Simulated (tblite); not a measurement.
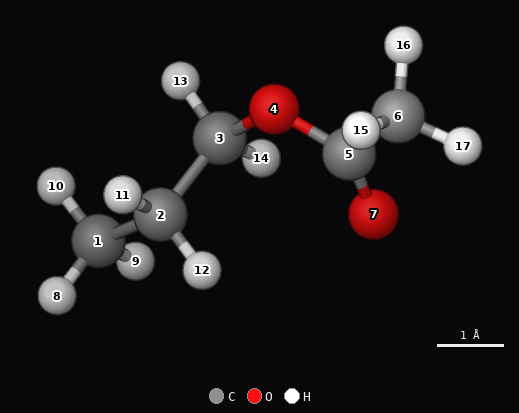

Fig. 1: The starting structure (ball-and-stick view, seen at a tilt; atoms are numbered from 1 in the order of the input). Bond lengths as drawn: C–C 1.51 to 1.53 Å, C–H 1.09 to 1.10 Å and C–O 1.20 to 1.43 Å.

C5H10O2: molecular dynamics (part 1 of 2)

System: C5H10O2 (propyl acetate).
Method: GFN2-xTB Langevin dynamics, gas phase (tblite 0.8.0).

### Output
```
t/fs     T/K   E - E0/eV
     0.0    403.7    -0.0000
   337.5    285.6     0.3804
   675.0    298.9     0.4798
  1012.5    344.5     0.6283
  1350.0    263.0     0.9366
  1687.5    304.1     0.4103
  2025.0    323.9     0.9320
  2362.5    359.4     0.8898
  2700.0    324.9     0.5607
  3037.5    259.5     0.6006
  3375.0    318.5     0.4589
  3712.5    324.7     0.5773
  4050.0    174.5     0.5683
  4387.5    305.9     0.5616
  4725.0    257.1     0.4300
  5062.5    251.6     0.4405
  5400.0    395.3     0.7481
  5737.5    172.8     0.7479
  6075.0    338.7     0.6290
  6412.5    288.7     0.5711
  6750.0    278.3     0.4046
  7087.5    343.7     0.5360
  7425.0    244.9     0.6653
  7762.5    318.5     0.5915
  8100.0    325.6     0.5390
```

### Trajectory as extended XYZ (Å, eV, eV/Å), 25 frames, from step=0 to step=5400
```
17
Properties=species:S:1:pos:R:3:forces:R:3 step=0 time_fs=0.0 energy=-651.78036 temperature=403.7
C    -2.7737   -0.0410    0.0334    0.0000  -0.0010   0.0000
C    -1.3179   -0.2551    0.4240    0.0010   0.0000   0.0010
C    -0.4176    0.8034   -0.2083    0.0010   0.0000   0.0000
O     0.9376    0.6641    0.2178    0.0000  -0.0040   0.0010
C     1.6962   -0.2250   -0.4337    0.0020   0.0020   0.0000
C     3.0821   -0.2742    0.1550    0.0000   0.0000   0.0000
O     1.3136   -0.8849   -1.3626   -0.0010  -0.0030   0.0000
H    -3.4000   -0.8058    0.4850   -0.0010   0.0000   0.0000
H    -2.8896   -0.0943   -1.0463    0.0000  -0.0020  -0.0010
H    -3.1222    0.9330    0.3697    0.0010   0.0010   0.0000
H    -1.2103   -0.2075    1.5098    0.0030   0.0000   0.0010
H    -0.9853   -1.2398    0.0906   -0.0010   0.0000   0.0000
H    -0.7155    1.8065    0.1047   -0.0010   0.0010   0.0000
H    -0.4585    0.7261   -1.3000    0.0010   0.0020   0.0000
H     3.0288   -0.7085    1.1508    0.0000   0.0000   0.0010
H     3.4794    0.7330    0.2441    0.0000   0.0000   0.0010
H     3.7250   -0.8820   -0.4738   -0.0020   0.0020  -0.0020
17
Properties=species:S:1:pos:R:3:forces:R:3 step=225 time_fs=337.5 energy=-651.39997 temperature=285.6
C    -2.7806    0.1577    0.1391   -0.2510  -1.0190   0.2400
C    -1.3687   -0.3506    0.3434    0.6200   0.9470   0.0780
C    -0.3690    0.5549   -0.4130    0.4870  -1.3860   0.1020
O     1.0055    0.1081   -0.0549   -2.1700   1.9830   0.0330
C     1.5697   -0.6655   -0.9145    1.0350  -1.9980  -0.6260
C     3.0273   -0.8896   -0.5389   -0.4750   0.5170   1.1730
O     1.0717   -1.2523   -1.8521   -0.1450   0.7460   0.3310
H    -3.4293   -0.4129    0.8142   -0.0450   0.4730  -0.0880
H    -3.1160   -0.0443   -0.8637   -0.0500  -0.1080  -0.4330
H    -2.8480    1.2101    0.2862   -0.1590   0.6420   0.4310
H    -1.0711   -0.2823    1.4101   -0.2770  -0.2570  -0.4800
H    -1.3135   -1.3749   -0.0142    0.2750  -0.0430   0.0880
H    -0.5066    1.5990   -0.1713    0.3020   0.1880   0.4470
H    -0.4696    0.4600   -1.5023   -0.0060  -0.1990   0.1470
H     3.2973   -0.2014    0.3331   -0.0720  -0.8840  -1.4760
H     3.5207   -0.7283   -1.4814    0.7990   0.1410   0.1490
H     3.1358   -1.9320   -0.2246    0.1340   0.2570  -0.1170
17
Properties=species:S:1:pos:R:3:forces:R:3 step=450 time_fs=675.0 energy=-651.30058 temperature=298.9
C    -2.4561    0.2879   -0.6432    0.6470  -1.1360   0.1360
C    -1.1082    0.1041    0.0522    1.2230  -1.6790   0.0720
C     0.0359    0.3333   -0.9470    0.0710   1.3190   0.0540
O     1.2726   -0.2832   -0.5672   -0.3760  -0.2400  -0.5930
C     1.6172   -1.4229   -1.2036    0.8780   0.2410   1.9740
C     2.9927   -1.8892   -0.7539    0.3460   0.7360  -0.0670
O     0.9642   -2.0407   -1.9764   -0.9500  -0.1700  -0.8890
H    -3.2407   -0.0260    0.0308   -0.2270  -0.2310  -0.1320
H    -2.4623   -0.2717   -1.5994   -0.1890   0.0190   0.7440
H    -2.6187    1.2946   -0.8965   -0.1180   1.3710  -0.1830
H    -0.9749    0.6592    1.0014   -0.2320  -0.0970  -0.6960
H    -0.8875   -0.9923    0.2823   -0.9600   1.0090   0.1520
H     0.2658    1.4131   -1.0830   -0.0480  -0.4180   0.1620
H    -0.3130   -0.0426   -1.9045    0.2440  -0.2960  -0.2650
H     3.5788   -1.5966   -1.6091    0.5820  -0.1400  -0.5570
H     3.0269   -2.9913   -0.7057    0.0160   0.7670   0.4480
H     3.4587   -1.2820    0.0688   -0.9080  -1.0540  -0.3600
17
Properties=species:S:1:pos:R:3:forces:R:3 step=675 time_fs=1012.5 energy=-651.15204 temperature=344.5
C    -1.9637    1.1135   -1.2370    1.1780  -1.0240  -0.8700
C    -0.8181    0.0873   -1.1774    1.2770   1.3150   1.0390
C     0.3723    0.4711   -2.1237    0.4690   0.4040   2.6180
O     1.6478   -0.0992   -1.6579   -0.9950   0.6680  -0.8510
C     1.7513   -1.4132   -1.5567   -0.8460  -0.8080   0.6540
C     2.9973   -1.7885   -0.7709   -0.5190   0.3360  -1.4230
O     0.8601   -2.1952   -1.8006    0.4380   0.2990  -0.4730
H    -2.6285    0.8669   -0.4543   -1.1770  -0.3580   0.1910
H    -2.3289    1.1334   -2.2574   -0.6850  -0.2800   0.1680
H    -1.6342    2.0879   -1.0487    0.8040   1.4810   0.3950
H    -0.4005    0.0655   -0.1141   -0.4690  -0.0160  -1.2120
H    -1.2239   -0.8791   -1.3971    0.1130  -0.5170  -0.2430
H     0.5893    1.5489   -2.1548   -0.1550  -0.0740   0.6150
H     0.1445    0.2520   -3.1031   -0.2920  -1.2300  -2.1860
H     2.6386   -2.5423   -0.1194    0.1730  -0.7320   0.7600
H     3.2211   -0.8713   -0.2862    0.8190   0.4260   0.6550
H     3.8049   -2.1541   -1.4049   -0.1330   0.1080   0.1620
17
Properties=species:S:1:pos:R:3:forces:R:3 step=900 time_fs=1350.0 energy=-650.84379 temperature=263.0
C    -2.2706    1.1094   -1.0718    1.6400   0.0890   0.6020
C    -1.2898   -0.0143   -1.3642    2.2660  -0.8200  -0.8260
C     0.1618    0.5657   -1.7842   -1.3790  -0.5830   2.6410
O     1.2318   -0.3029   -1.2667   -1.5850   1.9620  -0.6110
C     1.6579   -1.3415   -1.9390    0.3810  -1.1330   0.4560
C     3.0529   -1.5689   -1.3211   -0.0190  -1.5460   0.8420
O     1.1278   -1.9723   -2.8335    0.7510   1.1320   1.1480
H    -3.2209    0.6823   -0.9458   -1.2620  -0.2680   0.2960
H    -2.2816    1.8279   -1.8689   -0.0820   0.3130  -0.3030
H    -1.9241    1.6136   -0.1235   -0.5430  -0.4280  -0.9820
H    -1.1143   -0.5881   -0.4328   -0.2250   0.1210  -0.4950
H    -1.4928   -0.7716   -2.2129   -0.4300   1.2810   1.3790
H     0.2906    1.5752   -1.2755    0.1430  -1.2160  -0.7950
H     0.1653    0.5698   -2.8378    0.4320   0.3750  -1.1050
H     3.3396   -1.1682   -0.3113   -1.0860   0.1160  -1.0600
H     3.6489   -1.1133   -2.0545    1.2210   0.5810  -0.8290
H     3.3290   -2.6261   -1.2541   -0.2230   0.0220  -0.3580
17
Properties=species:S:1:pos:R:3:forces:R:3 step=1125 time_fs=1687.5 energy=-651.37007 temperature=304.1
C    -1.4854    1.4697   -1.3256   -2.0650   1.5450  -0.0500
C    -0.5787    0.4071   -0.8039    0.5710   0.9200  -1.0280
C     0.7971    0.8249   -1.2900    0.1000  -0.2810  -0.3770
O     1.7257   -0.2403   -1.2465    0.3550   0.0550   0.2580
C     1.6603   -1.0571   -2.2752   -0.4590  -0.5720  -1.5290
C     2.6859   -2.1391   -2.2329    0.7760   0.2040  -1.0480
O     0.8617   -1.0102   -3.1930    0.2430   0.5220   0.7820
H    -2.5038    1.2333   -0.9972   -0.0890  -0.0380  -0.2490
H    -1.5135    1.5568   -2.4406    0.2490  -0.2220   0.9920
H    -1.3290    2.4857   -0.9039    0.4070  -0.5900  -0.3020
H    -0.6086    0.3007    0.2525   -0.0800  -0.0570   0.8680
H    -0.9040   -0.4815   -1.2932    0.1160  -0.9970  -0.1890
H     1.2140    1.6304   -0.6936    0.0430   0.1190   0.0280
H     0.7076    1.0999   -2.3566    0.0380   0.2460   0.3290
H     3.6728   -1.7411   -2.0033   -0.1500  -0.1010   0.5830
H     2.7999   -2.5491   -3.2588   -0.4470  -0.1450   0.7530
H     2.2960   -2.8329   -1.5138    0.3920  -0.6070   0.1780
17
Properties=species:S:1:pos:R:3:forces:R:3 step=1350 time_fs=2025.0 energy=-650.84838 temperature=323.9
C    -0.7076    1.4942   -0.1525    1.1280  -1.6990  -0.9740
C    -0.0269    0.3360   -1.1301   -1.7810  -0.4450   2.4120
C     1.1208    0.7866   -1.9716    1.7860   0.0060   0.7160
O     1.9793   -0.3858   -2.3820   -1.8470   1.6210   0.0530
C     1.4716   -1.1850   -3.3007    1.4420  -1.7650  -0.4540
C     2.3218   -2.4432   -3.4604    0.6280  -0.9830   2.2530
O     0.5121   -1.1011   -4.0017   -1.1770   1.2420   0.0140
H    -1.7676    1.6819   -0.3560    0.4800  -0.2720  -0.1710
H    -0.1271    2.3784   -0.3938   -0.1880   0.1890   0.5410
H    -0.6143    1.1655    0.9184    0.0670   0.5310  -1.2080
H     0.4614   -0.3890   -0.4007   -0.8810   0.4700  -0.8400
H    -0.8537   -0.1832   -1.6839    0.9140   0.4580   0.3510
H     1.8054    1.3189   -1.2692   -0.1170  -0.1730  -0.5260
H     0.8899    1.4807   -2.7743   -0.0970  -0.4540  -0.4550
H     3.2869   -2.4012   -2.8802   -0.9860   0.0770  -0.4750
H     2.5493   -2.6919   -4.4668   -0.0240   0.1300  -0.8400
H     1.7179   -3.3171   -3.0492    0.6510   1.0670  -0.3970
17
Properties=species:S:1:pos:R:3:forces:R:3 step=1575 time_fs=2362.5 energy=-650.89053 temperature=359.4
C     0.0540    1.1901    0.0980    0.5830   0.6050   2.4080
C     0.1638   -0.0317   -0.7719   -1.2260  -0.2370  -1.9740
C     1.4903   -0.2934   -1.5264    0.4400   1.4340   0.6480
O     1.3926   -0.9818   -2.7351   -0.3710  -1.5720  -1.2990
C     1.1369   -0.4468   -3.9474   -0.5150  -1.4100   0.4060
C     1.1891   -1.4781   -5.0908   -1.1010  -0.3470   1.4480
O     0.8587    0.6908   -4.1348   -0.0650   1.3170  -0.0600
H    -0.1621    0.8246    1.1432   -0.1290   0.5180  -0.8740
H    -0.6749    1.9552   -0.1390   -0.3740  -0.3980  -0.4170
H     0.9610    1.7773    0.2664    0.3560  -0.3350  -0.5270
H    -0.1639   -0.8671   -0.1073    0.4270   0.1760  -1.1700
H    -0.5422    0.0899   -1.6645    0.2730  -0.3170   1.3130
H     2.0914   -0.9621   -0.9175    0.5190   0.1850   0.1190
H     2.0123    0.6717   -1.7917   -0.3910  -0.5460   0.7500
H     2.0033   -1.1344   -5.6584    0.8110  -0.0160  -1.0550
H     0.2545   -1.5295   -5.6412   -0.0300   0.9060  -0.2620
H     1.2533   -2.5161   -4.7858    0.7950   0.0360   0.5460
17
Properties=species:S:1:pos:R:3:forces:R:3 step=1800 time_fs=2700.0 energy=-651.21970 temperature=324.9
C     0.9130    0.4883    0.2566    0.1370   1.7780  -0.2870
C     0.3436   -0.2564   -0.9089    0.8770   0.2100  -1.7620
C     1.3397   -0.4738   -2.1204    0.0560  -0.6650   1.3060
O     0.6203   -1.0193   -3.2199    0.2180  -0.7560   0.6560
C     0.3254   -0.2547   -4.2620    0.0940  -1.8850  -0.0930
C    -0.5216   -1.0529   -5.2238   -0.6950  -0.3390   0.3230
O     0.6464    0.8761   -4.3499    0.3720   1.9330  -0.5290
H     1.2189   -0.1346    1.0622    0.4350  -0.4300   0.3670
H     0.2208    1.2409    0.6609   -0.1310  -0.4560  -0.0720
H     1.7241    1.0992   -0.1372    0.4370  -0.1000   0.3910
H     0.0740   -1.2169   -0.6029   -1.0170  -1.4280   0.3660
H    -0.4636    0.3053   -1.3682   -0.3720  -0.1380   0.1520
H     2.1823   -1.2140   -1.8864   -1.0490   1.0160  -0.1890
H     1.7094    0.5062   -2.3657    0.5190   0.3360  -0.3930
H    -0.3041   -0.9966   -6.2760    0.5440   0.3140  -0.1720
H    -1.4511   -0.5052   -5.0817   -0.5770  -0.4280  -0.1970
H    -0.6318   -2.1330   -4.9656    0.1520   1.0370   0.1340
17
Properties=species:S:1:pos:R:3:forces:R:3 step=2025 time_fs=3037.5 energy=-651.17971 temperature=259.5
C     1.4091    0.3420   -0.2468    0.1990  -0.9080   0.0390
C     0.4345    0.1015   -1.3830   -0.7920  -0.1410  -0.8020
C     1.0993    0.0301   -2.7932   -0.3240  -0.6460   0.1210
O     0.2752   -0.7918   -3.6464   -0.5030   0.5900  -0.7830
C    -0.2672   -0.3075   -4.8423    1.8700  -0.2160   1.8190
C    -0.9728   -1.4435   -5.5065    1.5560  -0.6760   0.2690
O    -0.0653    0.8184   -5.1970   -0.4070  -0.2330  -0.2620
H     2.0543   -0.5539   -0.3311    0.0570   0.5230   0.6700
H     0.8820    0.3318    0.7683    0.9380   0.3880  -1.5240
H     2.0397    1.2121   -0.4878   -0.5070  -0.1790   0.7000
H    -0.0338   -0.8878   -1.2482    0.0340   0.2850   0.0700
H    -0.3911    0.8441   -1.4017    0.5230  -0.2640  -0.0770
H     2.0760   -0.4878   -2.8217   -0.2550   0.1350   0.5170
H     1.2478    1.0026   -3.2335   -0.1630   0.4880  -0.2070
H    -0.6149   -1.5307   -6.5626   -0.4190  -0.2360   1.0570
H    -1.9693   -1.1644   -5.4475   -2.0520   0.3260  -0.4530
H    -0.8684   -2.3479   -4.8389    0.2450   0.7640  -1.1530
17
Properties=species:S:1:pos:R:3:forces:R:3 step=2250 time_fs=3375.0 energy=-651.32148 temperature=318.5
C     0.2483    0.4980   -0.3797   -0.0360  -0.2020   2.1350
C    -0.1061   -0.2467   -1.6142    0.1820   1.6160  -0.8520
C     0.9891   -0.0922   -2.6788   -2.0020   0.6290   0.0070
O     0.6730   -0.8724   -3.7974   -0.4550   0.4250  -1.0850
C    -0.0750   -0.2782   -4.7699   -0.2720   0.4030   0.4200
C    -0.5928   -1.3536   -5.6741   -0.2670   0.3770  -0.3540
O    -0.3578    0.9005   -4.8694    0.6590  -1.2540   0.5290
H     1.1385    0.1071    0.1504   -0.4510   0.1280  -0.3690
H    -0.6239    0.3878    0.2710    0.2170  -0.1870   0.4230
H     0.3419    1.5570   -0.4549    0.3880   0.7130  -0.6310
H    -0.2342   -1.2508   -1.3605   -0.4100  -1.6500   0.1330
H    -1.0526    0.2295   -1.9477    0.4470  -0.6590  -0.3560
H     1.9492   -0.3208   -2.3482    1.5310  -0.7310   0.6950
H     0.9520    0.9437   -2.9458    0.2410   0.9470  -0.4590
H     0.1701   -2.1352   -5.7371   -0.6600  -0.0290  -0.0010
H    -0.8004   -0.8891   -6.6369    0.1540  -0.2260  -0.1600
H    -1.5816   -1.6563   -5.2807    0.7350  -0.3000  -0.0750
17
Properties=species:S:1:pos:R:3:forces:R:3 step=2475 time_fs=3712.5 energy=-651.20309 temperature=324.7
C     0.1936    0.3244   -0.4992   -0.5340   0.2070   1.1810
C    -0.2134   -0.6316   -1.5836   -0.8730  -1.0330  -0.3170
C     0.8906   -0.5567   -2.5936    1.8650   0.9200  -0.4510
O     0.5693   -1.3764   -3.6867    0.2010  -0.3540   0.1660
C     0.4159   -0.9100   -4.9251    0.4490   0.2050   0.0980
C     0.0624   -2.0781   -5.7716   -0.8320  -0.0360  -0.9710
O     0.6612    0.1978   -5.3272   -0.2420  -0.0260   0.5110
H     1.1007   -0.0820   -0.0065   -0.4030   0.6150  -0.3390
H    -0.5986    0.3613    0.2821    0.5440   0.2840  -0.4880
H     0.3618    1.3333   -0.9454   -0.0550  -0.7980   0.6710
H    -0.2379   -1.7238   -1.2253   -0.3810   1.5420  -0.3300
H    -1.2133   -0.3499   -2.1000    1.4810  -0.5040   0.9510
H     1.9339   -0.8258   -2.1403   -1.6280  -0.0920  -0.6990
H     1.0472    0.4863   -2.9617   -0.2850  -0.4020   0.0840
H    -0.0287   -2.9745   -5.1378    0.0300   0.3960  -0.6610
H     0.8744   -2.0948   -6.4906    0.1510  -0.6440  -0.1180
H    -0.8448   -1.8730   -6.3916    0.5120  -0.2810   0.7130
17
Properties=species:S:1:pos:R:3:forces:R:3 step=2700 time_fs=4050.0 energy=-651.21210 temperature=174.5
C    -0.6980    0.5865   -0.3815   -1.8810  -0.6930  -0.1120
C    -0.8638   -0.6894   -1.2325    0.0470   1.5690  -0.0800
C     0.3485   -0.9605   -2.0712    0.3480   1.4370  -1.7210
O    -0.0969   -1.6038   -3.2548    0.3420  -0.5730  -1.0330
C     0.4969   -1.2925   -4.4250   -0.9320  -0.2560  -0.1320
C    -0.0464   -2.2301   -5.5228   -0.7510   2.1230  -0.7610
O     1.2269   -0.3467   -4.6062   -0.2750  -0.8950   0.1950
H    -0.0544    0.4770    0.4436    1.1390  -0.2070   0.6170
H    -1.6809    0.7714    0.0672    0.0060   0.1360  -0.0470
H    -0.4656    1.4422   -0.9723    0.3970   0.4000  -0.4030
H    -1.0322   -1.5331   -0.6044   -0.5410  -0.5390   0.3830
H    -1.7033   -0.4833   -1.9328    0.3730  -0.4600   0.4960
H     1.0879   -1.6132   -1.6740    0.6320  -0.3970   0.8710
H     0.8458   -0.0172   -2.4517   -0.3060  -0.5360   0.7090
H    -1.1840   -2.3686   -5.4341    1.8670   0.2640  -0.1360
H     0.4500   -3.1522   -5.6275    0.3950  -1.1590   0.6520
H     0.2678   -1.7119   -6.4664   -0.8610  -0.2140   0.5030
17
Properties=species:S:1:pos:R:3:forces:R:3 step=2925 time_fs=4387.5 energy=-651.21871 temperature=305.9
C    -0.4024    0.8000    0.0924    0.8210  -0.4740  -0.1440
C    -0.5091   -0.0419   -1.1784   -0.5190   1.3210   0.4560
C     0.7529   -0.5766   -1.7036    0.8730  -0.5150  -0.7500
O     0.4503   -1.7797   -2.4575    0.7360   1.1430   0.2630
C     0.5367   -1.7008   -3.7812    0.1490  -0.6630  -1.0860
C     0.4312   -3.1556   -4.2701   -1.6510   0.5160  -0.3220
O     0.7236   -0.7347   -4.4982   -0.2790  -1.0730   1.3820
H    -0.1068    0.1371    0.8946    0.2760  -0.1870   0.2750
H    -1.3888    1.1142    0.3496   -0.3780   0.8190   0.0620
H     0.3653    1.5821    0.0429   -0.6470   0.0270  -0.1640
H    -1.0417   -0.8989   -0.8908   -1.3430  -1.1290   0.1960
H    -0.9958    0.4804   -1.9926   -0.4590   0.2210   0.0350
H     1.4297   -0.8062   -0.8963    0.3840  -0.5310   0.2290
H     1.2265    0.1243   -2.3699    0.4170   0.3190  -0.3960
H    -0.4397   -3.6654   -3.8210   -0.0510   0.5850  -0.1050
H     1.2226   -3.7210   -3.8277    0.9090  -0.1280  -0.5490
H     0.2565   -3.1622   -5.3616    0.7640  -0.2510   0.6190
```

Time and hardware: the tblite run behind this (17 atoms in its input) took 30 s of wall time on one thread of Arm Neoverse V1, with a peak memory of 0.46 GiB. The host was shared, so the time is rough.
